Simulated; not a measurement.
Single-point calculation of C2H2O3 (charge +1)

- system: C2H2O3, charge +1, multiplicity 2
- method: UKS B2PLYP/def2-TZVPP

The geometry comes from this level: PBE0-D4/def2-TZVPP.

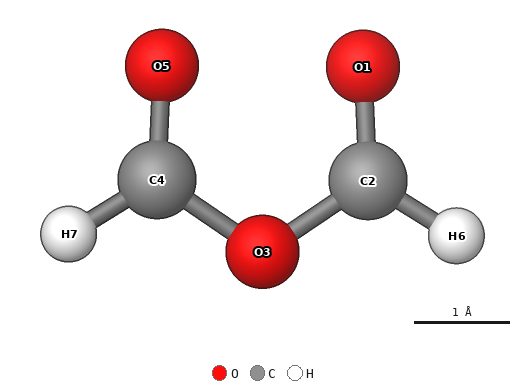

Figure 1. The input geometry (ball-and-stick view, seen on its broad side; atoms are numbered from 1 in the order of the input).

## Input
```yaml
crystal:
  periodic: [false, false, false]
  atoms:
    - { symbol: O, position_ang: [-1.07107524, 0.79299602, -0.00487812] }
    - { symbol: C, position_ang: [-1.10338579, -0.4023536, 0.12681129] }
    - { symbol: O, position_ang: [0.01971069, -1.14375759, 0.12214461] }
    - { symbol: C, position_ang: [1.1169592, -0.38230365, -0.0430261] }
    - { symbol: O, position_ang: [1.04354458, 0.81209607, -0.16658462] }
    - { symbol: H, position_ang: [-2.02279857, -0.98516318, 0.25928582] }
    - { symbol: H, position_ang: [2.05613513, -0.94833408, -0.05276289] }
magnetization:
  spin_polarized: true
  initial_magnetization: 1
total_charge: 1
basis:
  gaussian: { orbitals: def2-TZVPP }
hamiltonian:
  xc: { name: B2PLYP }
```

Hardware: 4 threads of AMD EPYC (Zen 5), 128 GiB of memory available, shared host.

Launch command:
```bash
dft run input.yaml --threads 4 --pin off --max-ram 10240MiB --backend cpu --events-out ev --progress --plain --runs-dir out
```

## Log
```
Engine: dft, x86_64-unknown-linux-gnu
Functional definition: B2PLYP
  parameter a = 0.53
  parameter c = 0.27
  exchange = (1 - a)*b88_x + a*exact_x
  correlation = (1 - c)*lyp_c + c*(mp2_os + mp2_ss)
1168 factors; integrals over basis functions are off by at most 1.6e-3 eV
mean field evaluation 1: about -8218.1720 eV, gradient 4.7e1 eV
mean field evaluation 2: about -8218.4167 eV, gradient 4.7e1 eV
mean field evaluation 4: about -8225.5354 eV, gradient 9.7e0 eV
mean field evaluation 8: about -8225.9202 eV, gradient 1.1e0 eV
mean field evaluation 16: about -8225.9307 eV, gradient 4.4e-3 eV
mean field evaluation 32: about -8225.4649 eV, gradient 2.7e0 eV
mean field -8225.93067954 eV, -302.2973767372 hartree, gradient 5.7e-6 eV, S^2 0.771238; 2 other end points of the search recorded, 0 dependent functions left out
5 core orbitals not correlated: weight in the atoms' cores, before any rotation towards them, 1.000 or more for the frozen orbitals, at most 0.000 for the correlated occupied ones
reference -8225.93080552 eV, -302.2973813667 hartree; 14, 13 occupied and 164, 165 virtual orbitals, 1168 factors
second order -32.59673662 eV of doubles, -0.00000000 eV of singles
Total energy: -8234.73192441 eV, -302.6208165203 hartree
```

## Key numbers

- outcome: converged
- total energy: −8234.7319 eV
- mean-field energy: −8225.9308 eV
- ⟨S²⟩: 0.771
- SCF solution under orbital rotations: stable
- wall time: 2.5 s (CPU time 8.6 s)
- peak memory: 0.48 GiB
